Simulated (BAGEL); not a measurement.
**C3H6 (cyclopropane): a first try and a second**

Aim: the energy of C3H6 (cyclopropane) at CASCI(6 orbitals)/6-31G (DKH2, density fitting with qzvpp-jkfit, 4 roots).

Program for the calculation: BAGEL 1.2.2.

4 further runs of the same task are left out: 1 that didn't finish, 3 set aside as unsound or not needed.

## 1. The molecule

C3H6: 9 atoms, total charge 0, spin state singlet. As SMILES, `C1CC1`. The coordinates come from a PBE0-D4/def2-TZVP relaxation.

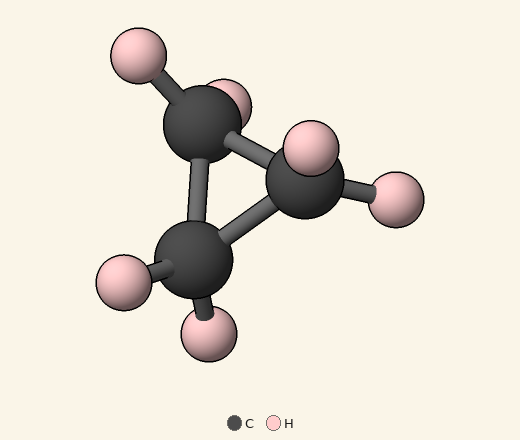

The structure, seen from a chosen angle (carbon dark grey, hydrogen pink).

## 2. The input as first written

File calc.json:

```json
{ "bagel" : [

{
  "title" : "molecule",
  "basis" : "6-31g",
  "df_basis" : "qzvpp-jkfit",
  "angstrom" : true,
  "dkh" : true,
  "geometry" : [
    { "atom" : "C", "xyz" : [   -0.517900,    0.019300,   -0.686000 ] },
    { "atom" : "C", "xyz" : [    0.732100,    0.469600,    0.003900 ] },
    { "atom" : "C", "xyz" : [   -0.184700,   -0.504300,    0.676400 ] },
    { "atom" : "H", "xyz" : [   -1.333400,    0.726200,   -0.773800 ] },
    { "atom" : "H", "xyz" : [   -0.419800,   -0.654400,   -1.528000 ] },
    { "atom" : "H", "xyz" : [    0.766100,    1.482700,    0.384900 ] },
    { "atom" : "H", "xyz" : [    1.679800,    0.102000,   -0.369100 ] },
    { "atom" : "H", "xyz" : [    0.140000,   -1.533900,    0.760300 ] },
    { "atom" : "D", "xyz" : [   -0.773700,   -0.153400,    1.514500 ] }
  ]
},
{
  "title" : "hf"
},
{
  "title" : "fci",
  "nstate" : 4,
  "ncore" : 10,
  "norb" : 6,
  "dipoles" : true
}

]}
```

Run with:

```
BAGEL_NUM_THREADS=1 BAGEL calc.json > calc.out
```

Standard output:

```text
* using 1 threads per process

  ===============================================================
  ===============================================================

  ERROR: EXCEPTION RAISED:  Unknown Atom number in a basis set file. Requested: d
```

Run time: 0.3 s. Hardware: 1 thread of Intel Xeon Platinum 8259CL at 2.50GHz (Skylake/Cascade Lake), shared host; peak memory 0.081 GiB.

## 3. Diagnosis

The program refused the input.

The telling line is `ERROR: EXCEPTION RAISED:  Unknown Atom number in a basis set file. Requested: d`. Cause: the input names an element that the program doesn't know.

## 4. Try two

File calc.json:

```json
{ "bagel": [

{
  "title": "molecule",
  "basis": "6-31g",
  "df_basis": "qzvpp-jkfit",
  "angstrom": true,
  "dkh": true,
  "geometry": [
    { "atom": "C", "xyz": [   -0.517900,    0.019300,   -0.686000 ] },
    { "atom": "C", "xyz": [    0.732100,    0.469600,    0.003900 ] },
    { "atom": "C", "xyz": [   -0.184700,   -0.504300,    0.676400 ] },
    { "atom": "H", "xyz": [   -1.333400,    0.726200,   -0.773800 ] },
    { "atom": "H", "xyz": [   -0.419800,   -0.654400,   -1.528000 ] },
    { "atom": "H", "xyz": [    0.766100,    1.482700,    0.384900 ] },
    { "atom": "H", "xyz": [    1.679800,    0.102000,   -0.369100 ] },
    { "atom": "H", "xyz": [    0.140000,   -1.533900,    0.760300 ] },
    { "atom": "H", "xyz": [   -0.773700,   -0.153400,    1.514500 ] }
  ]
},
{
  "title": "hf"
},
{
  "title": "fci",
  "nstate": 4,
  "ncore": 10,
  "norb": 6,
  "dipoles": true
}

]}
```

Run with:

```
BAGEL_NUM_THREADS=1 BAGEL calc.json > calc.out
```

Standard output:

```text
* using 1 threads per process

  ===============================================================
  ===============================================================

  *** Geometry ***

  { "atom" : "C", "xyz" : [     -0.978689,      0.036472,     -1.296352 ] },
  { "atom" : "C", "xyz" : [      1.383468,      0.887415,      0.007370 ] },
  { "atom" : "C", "xyz" : [     -0.349032,     -0.952989,      1.278211 ] },
[... 5 lines of this table left out ...]
  { "atom" : "H", "xyz" : [     -1.462081,     -0.289884,      2.861990 ] },

  Number of auxiliary basis functions:      333

  Since a DF basis is specified, we compute 2- and 3-index integrals:
    o Being stored without compression. Storage requirement is 0.004 GB

  Number of basis functions:       39
  Number of electrons      :       24

    * METHOD: MOLECULE                             0.15

  *** RHF ***

[... 11 lines left out ...]
    * SCF iteration converged.
[... 1 line left out ...]
    * Permanent dipole moment:
[... 38 lines left out ...]
     * ci vector, state   0, <S^2> = -0.0000
[... 2 lines left out ...]
     * ci vector, state   1, <S^2> = -0.0000
[... 5 lines left out ...]
     * ci vector, state   2, <S^2> = 0.0000
[... 5 lines left out ...]
     * ci vector, state   3, <S^2> = -0.0000
[... 7 lines left out ...]
    * Permanent dipole moment: state 0
           (   -0.000010,     0.000012,     0.000006) a.u.

    * Permanent dipole moment: state 1
           (    0.123450,     0.220572,    -0.234641) a.u.

    * Permanent dipole moment: state 2
           (   -0.137792,    -0.198421,     0.246776) a.u.

    * Permanent dipole moment: state 3
           (    0.022017,     0.020128,    -0.030114) a.u.

    * Permanent dipole moment: states 1 0
           (    0.000596,     0.000289,     0.000293) a.u.

    * Permanent dipole moment: states 2 0
           (    0.000206,     0.000826,    -0.001212) a.u.

    * Permanent dipole moment: states 2 1
           (    0.270462,     0.065306,     0.203558) a.u.

    * Permanent dipole moment: states 3 0
           (    0.233561,     0.101354,     0.097496) a.u.

    * Permanent dipole moment: states 3 1
           (   -0.933241,     1.409825,     0.770547) a.u.

    * Permanent dipole moment: states 3 2
           (   -0.035736,     0.053153,     0.028971) a.u.

    * METHOD: FCI                                  0.06

  ===============================================================
```

Run time: 0.77 s. Hardware: 1 thread of Intel Xeon Platinum 8259CL at 2.50GHz (Skylake/Cascade Lake), shared host; peak memory 0.081 GiB.

The roots found:

```tsv
excited state	energy (eV)
1	11.415
2	11.416
3	11.447
```

## 5. Summary of results

At CASCI(6 orbitals)/6-31G (DKH2, density fitting with qzvpp-jkfit, 4 roots):

| quantity | value |
| --- | --- |
| energy of the lowest of 4 roots | -117.05022 Eh |
| dipole moment (lowest root) | 0.00 D |
| lowest excitation energy | 11.42 eV |

**Reading.** The basis has no diffuse functions, so Rydberg states are missing or pushed up, and the true lowest state may lie lower.
